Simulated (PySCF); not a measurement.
# C₅H₉NSi (SMILES C#C[C@H]1CC[SiH2]N1): what the fields show

```yaml
atoms:
  - { symbol: C, position_ang: [2.8097, 0.0534, 0.6449] }
  - { symbol: C, position_ang: [1.8221, -0.1224, -0.0349] }
  - { symbol: C, position_ang: [0.6176, -0.3097, -0.8620] }
  - { symbol: C, position_ang: [-0.3951, -1.2559, -0.1868] }
  - { symbol: C, position_ang: [-1.1617, -0.4693, 0.8842] }
  - { symbol: Si, position_ang: [-1.3260, 1.2448, 0.1024] }
  - { symbol: N, position_ang: [-0.1033, 0.9312, -1.1042] }
  - { symbol: H, position_ang: [3.6851, 0.2095, 1.2479] }
  - { symbol: H, position_ang: [0.9405, -0.7592, -1.8193] }
  - { symbol: H, position_ang: [-1.0911, -1.5995, -0.9688] }
  - { symbol: H, position_ang: [0.1140, -2.1428, 0.2199] }
  - { symbol: H, position_ang: [-2.1136, -0.9493, 1.1533] }
  - { symbol: H, position_ang: [-0.5622, -0.3812, 1.8052] }
  - { symbol: H, position_ang: [-1.0202, 2.3670, 1.0479] }
  - { symbol: H, position_ang: [-2.6624, 1.5429, -0.5040] }
  - { symbol: H, position_ang: [0.4166, 1.6417, -1.6042] }
```

Geometry: PBE0-D3(BJ)/def2-SVP.

All numbers below come from PBE0/pcSseg-1, SCF density, gas phase, non-relativistic (PySCF).

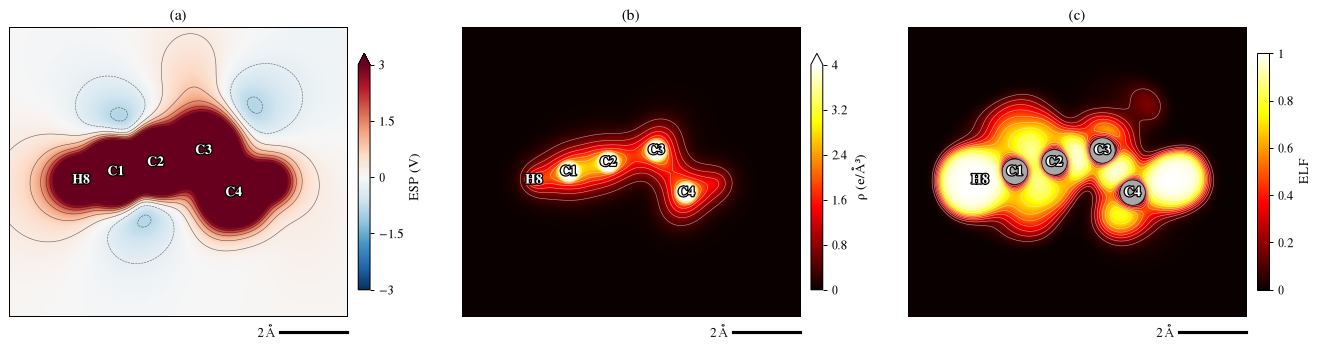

Figure 1. (a) molecular electrostatic potential; (b) total electron density; (c) ELF on the plane of atoms C2, C3 and C4. Grey discs cover the atomic cores in the ELF map.

**Read the bonding off the picture.**

Atoms in the plane: C and H.
C–C (1.21 Å): ρ at the midpoint is about 2.7 e/Å³; the ELF peaks at about 0.85 between the atoms (a multiple bond).
C–H (1.07 Å): ρ at the midpoint is about 2 e/Å³; the ELF climbs to about 1 towards the hydrogen, as it does in any bond to H; an ordinary covalent bond to hydrogen.
In this plane, outside the dense part of the molecule, the potential is most negative (−0.9 V) near C1.

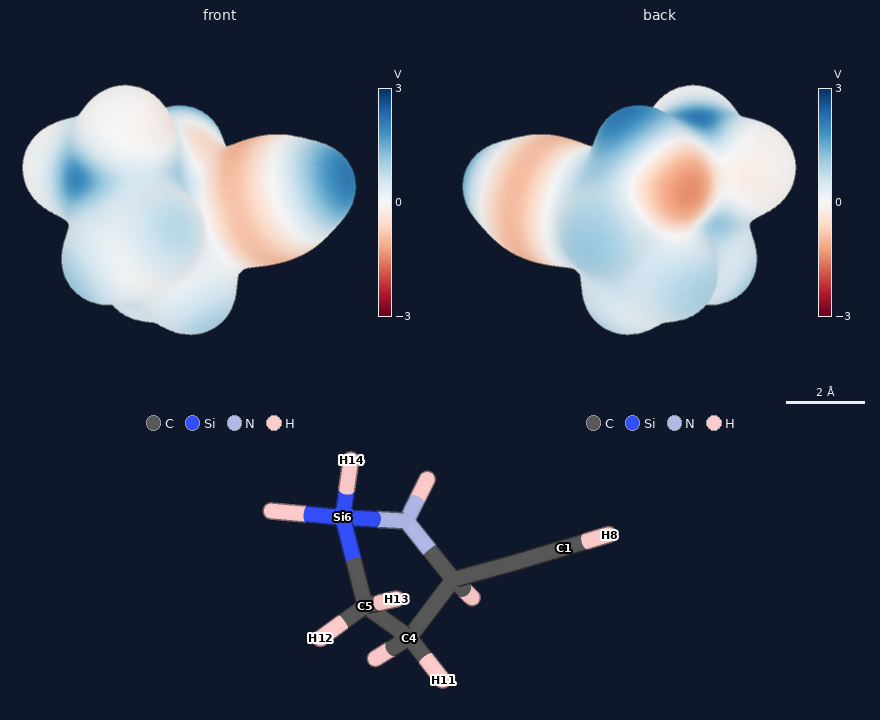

Figure 2. The molecular electrostatic potential painted on the density surface at 0.004 e/bohr³, seen from the front and from behind; the colour scale runs from red (negative) to blue (positive). The bare structure is drawn below in the same view.

**Which sites attract a positive test charge, and which a negative one?**

A positive charge is drawn to the negative regions and a negative charge to the positive ones. The most negative region (about −1.3 V) lies over N7, the most positive (about +2.1 V) over Si6, H8 and H16. N7 is a likely acceptor of a hydrogen bond.

**How polar is the molecule by this calculation?**

Its dipole moment is 0.43 D.

Run time: the PBE0/pcSseg-1 NMR shielding run behind this (16 atoms in its input) took 55 s of wall time on one thread of Arm Neoverse N1, with a peak memory of 0.81 GiB. The host was shared with other jobs, which can slow a run.
